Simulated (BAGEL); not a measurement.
# HF/STO-3G (density fitting with qzvpp-jkfit) run of C2H4N2Si (SMILES C=N[SiH2]C#N)

Aim: the energy change on altering one bond length of C2H4N2Si at HF/STO-3G (density fitting with qzvpp-jkfit), from 2 runs. 

The results are computed with BAGEL 1.2.2.

1 further run of the same task is left out (set aside as unsound or not needed).

## 1. The system as given

C2H4N2Si: 9 atoms, total charge 0, spin state singlet. SMILES: `C=N[SiH2]C#N`. Geometry: relaxed at GFN2-xTB. This is one conformer, not always the lowest.

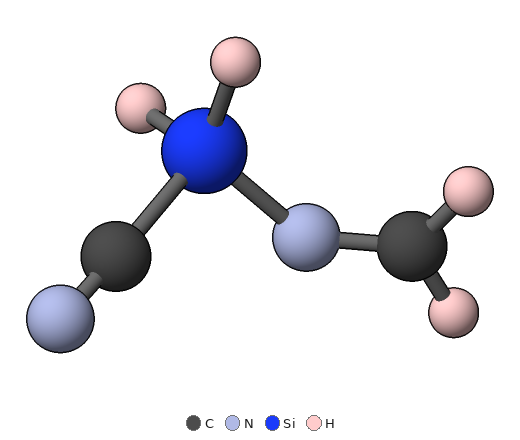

The structure, seen from a chosen angle (carbon dark grey, nitrogen light blue, silicon blue, hydrogen pink).

## 2. The energy at HF/STO-3G (density fitting with qzvpp-jkfit)

calc.json reads:

```json
{ "bagel" : [

{
  "title" : "molecule",
  "basis" : "sto-3g",
  "df_basis" : "qzvpp-jkfit",
  "angstrom" : true,
  "geometry" : [
    { "atom" : "C", "xyz" : [    1.347660,    0.824080,    0.994470 ] },
    { "atom" : "N", "xyz" : [    0.669680,    0.554920,   -0.015800 ] },
    { "atom" : "Si", "xyz" : [   -0.938530,    0.053400,   -0.349030 ] },
    { "atom" : "C", "xyz" : [   -0.643660,   -1.575130,   -1.217140 ] },
    { "atom" : "N", "xyz" : [   -0.496650,   -2.579230,   -1.746650 ] },
    { "atom" : "H", "xyz" : [    0.982050,    0.783810,    2.024350 ] },
    { "atom" : "H", "xyz" : [    2.384800,    1.127050,    0.872380 ] },
    { "atom" : "H", "xyz" : [   -1.877610,   -0.228690,    0.743450 ] },
    { "atom" : "H", "xyz" : [   -1.427720,    1.039790,   -1.306010 ] }
  ]
},
{ "title" : "hf" },
{ "title" : "print", "file" : "orbitals.molden", "orbitals" : true }

]}
```

On the command line:

```
$ BAGEL_NUM_THREADS=1 BAGEL calc.json > calc.out
```

The log of the run:

```text
* using 1 threads per process

  ===============================================================
  ===============================================================

  *** Geometry ***

  { "atom" : "C", "xyz" : [      2.546708,      1.557286,      1.879276 ] },
  { "atom" : "N", "xyz" : [      1.265512,      1.048647,     -0.029858 ] },
  { "atom" : "Si", "xyz" : [     -1.773565,      0.100911,     -0.659571 ] },
  { "atom" : "C", "xyz" : [     -1.216341,     -2.976564,     -2.300061 ] },
  { "atom" : "N", "xyz" : [     -0.938532,     -4.874038,     -3.300690 ] },
  { "atom" : "H", "xyz" : [      1.855806,      1.481186,      3.825467 ] },
  { "atom" : "H", "xyz" : [      4.506619,      2.129816,      1.648559 ] },
  { "atom" : "H", "xyz" : [     -3.548169,     -0.432161,      1.404917 ] },
  { "atom" : "H", "xyz" : [     -2.698000,      1.964918,     -2.468001 ] },

  Number of auxiliary basis functions:      504

  Since a DF basis is specified, we compute 2- and 3-index integrals:
    o Being stored without compression. Storage requirement is 0.004 GB

  Number of basis functions:       33
  Number of electrons      :       44

    * METHOD: MOLECULE                             0.10

  *** RHF ***

  === Nuclear Repulsion ===
   185.8532080438

      * DIIS with orbital gradients will be used.

  === RHF iteration (sto-3g) ===
      0       -470.03082781          0.02352885           0.01
      1       -470.10284855          0.01864344           0.01
      2       -470.18093109          0.00222878           0.01
      3       -470.18273392          0.00096676           0.01
      4       -470.18317629          0.00025051           0.01
      5       -470.18322213          0.00006260           0.01
      6       -470.18322542          0.00001055           0.01
      7       -470.18322550          0.00000327           0.01
      8       -470.18322551          0.00000175           0.01
      9       -470.18322551          0.00000088           0.01
     10       -470.18322551          0.00000039           0.01
     11       -470.18322551          0.00000014           0.01
     12       -470.18322551          0.00000003           0.01
     13       -470.18322551          0.00000001           0.01
    * SCF iteration converged.

    * Permanent dipole moment:
           (    0.516191,    -1.144827,    -1.075913) a.u.

    * METHOD: HF                                   0.19

    * METHOD: PRINT                                0.00

  ===============================================================
```

It took 0.44 s on 1 thread of AMD EPYC 9R45 (Zen 5), shared host.

## 3. The distorted shape, same level

input.json reads:

```json
{ "bagel": [

{
  "title": "molecule",
  "basis": "sto-3g",
  "df_basis": "qzvpp-jkfit",
  "angstrom": true,
  "geometry": [
    { "atom": "C", "xyz": [    2.151806,    1.074853,    1.161094 ] },
    { "atom": "N", "xyz": [    1.473826,    0.805693,    0.150824 ] },
    { "atom": "Si", "xyz": [   -0.938530,    0.053400,   -0.349030 ] },
    { "atom": "C", "xyz": [   -0.643660,   -1.575130,   -1.217140 ] },
    { "atom": "N", "xyz": [   -0.496650,   -2.579230,   -1.746650 ] },
    { "atom": "H", "xyz": [    1.786196,    1.034583,    2.190974 ] },
    { "atom": "H", "xyz": [    3.188946,    1.377823,    1.039004 ] },
    { "atom": "H", "xyz": [   -1.877610,   -0.228690,    0.743450 ] },
    { "atom": "H", "xyz": [   -1.427720,    1.039790,   -1.306010 ] }
  ]
},
{
  "title": "hf"
},
{
  "title": "print",
  "file": "orbitals.molden",
  "orbitals": true
}

]}
```

On the command line:

```
$ BAGEL_NUM_THREADS=1 BAGEL input.json > input.out
```

The log of the run:

```text
* using 1 threads per process

  ===============================================================
  ===============================================================

  *** Geometry ***

  { "atom" : "C", "xyz" : [      4.066324,      2.031178,      2.194150 ] },
  { "atom" : "N", "xyz" : [      2.785127,      1.522539,      0.285016 ] },
  { "atom" : "Si", "xyz" : [     -1.773565,      0.100911,     -0.659571 ] },
  { "atom" : "C", "xyz" : [     -1.216341,     -2.976564,     -2.300061 ] },
  { "atom" : "N", "xyz" : [     -0.938532,     -4.874038,     -3.300690 ] },
  { "atom" : "H", "xyz" : [      3.375421,      1.955079,      4.140341 ] },
  { "atom" : "H", "xyz" : [      6.026235,      2.603708,      1.963433 ] },
  { "atom" : "H", "xyz" : [     -3.548169,     -0.432161,      1.404917 ] },
  { "atom" : "H", "xyz" : [     -2.698000,      1.964918,     -2.468001 ] },

  Number of auxiliary basis functions:      504

  Since a DF basis is specified, we compute 2- and 3-index integrals:
    o Being stored without compression. Storage requirement is 0.004 GB

  Number of basis functions:       33
  Number of electrons      :       44

    * METHOD: MOLECULE                             0.10

  *** RHF ***

  === Nuclear Repulsion ===
   166.0263606591

      * DIIS with orbital gradients will be used.

  === RHF iteration (sto-3g) ===
      0       -469.78466034          0.02899691           0.01
      1       -469.84940841          0.02720759           0.01
      2       -470.03190564          0.00169564           0.01
      3       -470.03349828          0.00088856           0.01
      4       -470.03376252          0.00029748           0.01
      5       -470.03381228          0.00009649           0.01
      6       -470.03382121          0.00001934           0.01
      7       -470.03382157          0.00000786           0.01
      8       -470.03382163          0.00000338           0.01
      9       -470.03382163          0.00000129           0.01
     10       -470.03382164          0.00000068           0.01
     11       -470.03382164          0.00000029           0.01
     12       -470.03382164          0.00000009           0.01
     13       -470.03382164          0.00000005           0.01
     14       -470.03382164          0.00000002           0.01
     15       -470.03382164          0.00000001           0.01
     16       -470.03382164          0.00000000           0.01
    * SCF iteration converged.

    * Permanent dipole moment:
           (    0.725497,    -1.045596,    -0.970977) a.u.

    * METHOD: HF                                   0.24

    * METHOD: PRINT                                0.00

  ===============================================================
```

Run time: 0.5 s. Hardware: 1 thread of AMD EPYC 9R45 (Zen 5), shared host.

## 4. Outcome

Level: HF/STO-3G (density fitting with qzvpp-jkfit).

```
                                                          quantity          value
                                         first shape: total energy  -470.18323 Eh
                                        first shape: dipole moment         4.20 D
                                          first shape: HOMO energy       -8.41 eV
                                          first shape: LUMO energy        7.57 eV
                                        first shape: HOMO–LUMO gap       15.98 eV
                                     distorted shape: total energy  -470.03382 Eh
                                    distorted shape: dipole moment         4.07 D
                                      distorted shape: HOMO energy       -6.18 eV
                                      distorted shape: LUMO energy        3.59 eV
                                    distorted shape: HOMO–LUMO gap        9.76 eV
energy change with the N2–Si3 bond stretched from 1.717 to 2.576 Å       4.065 eV
```

**Reading.** With the N2–Si3 bond stretched from 1.717 to 2.576 Å the energy rises by 4.07 eV (94 kcal/mol). The first shape isn't relaxed at this level, so the change isn't measured from a minimum. A restricted reference can't describe the breaking bond well at this length. The minimal basis adds a large error of its own.
